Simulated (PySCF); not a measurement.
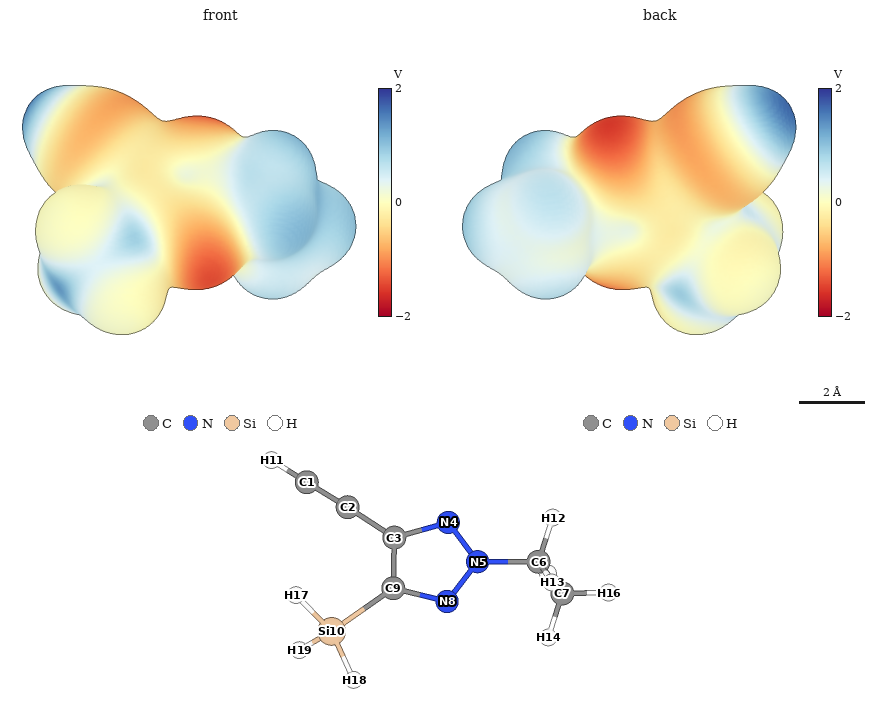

C₆H₉N₃Si (SMILES C#Cc1nn(CC)nc1[SiH3]). The electrostatic potential painted on the density surface at 0.002 e/bohr³, seen from the front and from behind; red is negative and blue positive. The bare structure is drawn below in the same view.

Geometry: GFN2-xTB.

Computed with PySCF, PBE0/pcSseg-1, SCF density, gas phase, non-relativistic.

```yaml
atoms:
  - { symbol: C, position_ang: [3.0719, 2.3449, -0.0975] }
  - { symbol: C, position_ang: [2.1196, 1.6219, -0.2060] }
  - { symbol: C, position_ang: [1.0282, 0.7467, -0.3182] }
  - { symbol: N, position_ang: [-0.1970, 1.1178, -0.6828] }
  - { symbol: N, position_ang: [-0.8948, 0.0095, -0.6642] }
  - { symbol: C, position_ang: [-2.2958, -0.0190, -0.9685] }
  - { symbol: C, position_ang: [-3.1300, 0.2404, 0.2826] }
  - { symbol: N, position_ang: [-0.2258, -1.0622, -0.3125] }
  - { symbol: C, position_ang: [1.0153, -0.6517, -0.0794] }
  - { symbol: Si, position_ang: [2.3961, -1.7936, 0.4545] }
  - { symbol: H, position_ang: [3.8959, 2.9870, -0.0066] }
  - { symbol: H, position_ang: [-2.4861, 0.7511, -1.7193] }
  - { symbol: H, position_ang: [-2.5196, -1.0055, -1.3798] }
  - { symbol: H, position_ang: [-2.9391, -0.5282, 1.0278] }
  - { symbol: H, position_ang: [-2.8798, 1.2107, 0.7051] }
  - { symbol: H, position_ang: [-4.1865, 0.2302, 0.0301] }
  - { symbol: H, position_ang: [3.4608, -1.7239, -0.5499] }
  - { symbol: H, position_ang: [1.8569, -3.1458, 0.5619] }
  - { symbol: H, position_ang: [2.9000, -1.3210, 1.7469] }
```

> Describe the electrostatic potential map.

The most negative region (about −1.5 V, or −35 kcal/mol for a unit charge) lies over N4, the most positive (about +1.6 V, or +37 kcal/mol for a unit charge) over H11. N4 is a likely acceptor of a hydrogen bond.

Timing: the PBE0/pcSseg-1 NMR shielding run behind this (19 atoms in its input) took 2.8 min of wall time on one thread (processor not recorded).
